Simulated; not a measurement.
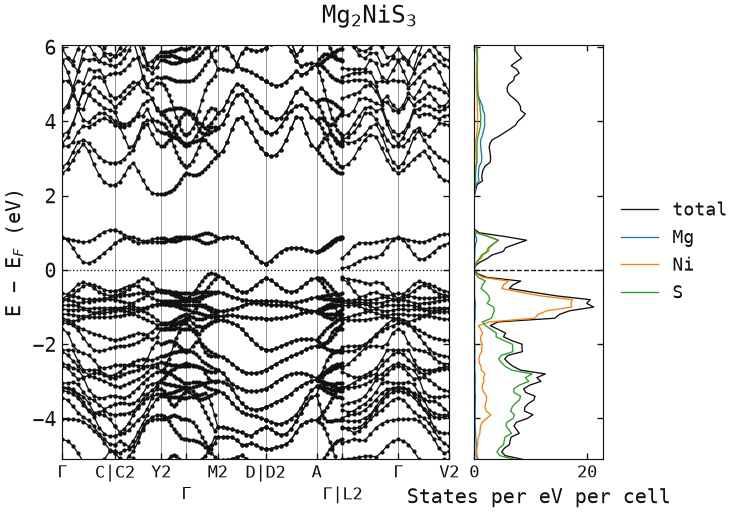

Band structure and density of states. Energies are counted from the Fermi level. The partial curves are projected on Löwdin-orthogonalised atomic shells; they sum to less than the total at higher energies, where shells without a projector contribute.

Calculation on Mg₂NiS₃, space group C2/c, 12 atoms in the cell.

DFT PBE, scalar-relativistic, plane waves, PAW, no spin polarisation, 10×10×6 k mesh, 420 eV cutoff, Gaussian smearing of 0.01 eV.

**What does the band structure say about the gap?**

The material is gapped. The gap along this path is 0.14 eV and indirect, from the valence-band top between Γ and M2 to the conduction-band bottom at L2; the smallest direct gap is 0.25 eV, at L2.

**Which states form the band edges?**

By projected weight, the top eV of the valence band is Ni (80 %) and S (15 %); the bottom eV of the conduction band is Ni (50 %) and S (45 %).

**Where is the tallest peak in the window, and which states make it?**

The tallest peak in the window is at −1.0 eV; by projected weight it is Ni (80 %) and S (15 %).

**What are the direct gaps at Γ, A and M2?**

The direct gaps are 1.49 eV at Γ, 0.71 eV at A and 1.02 eV at M2.

The structure is an invented one, so it need not be a known or stable phase.

Cost: the PBE single point behind this (12 atoms in its input) took 4.6 min on one thread of Intel Xeon 6975P-C (Granite Rapids), with a peak memory of 2 GiB. The command was `dft run input.yaml --threads 1 --pin off --max-ram 2560MiB --backend cpu --events-out ev --progress --plain --runs-dir out`. The host was shared, and the program was a development build.
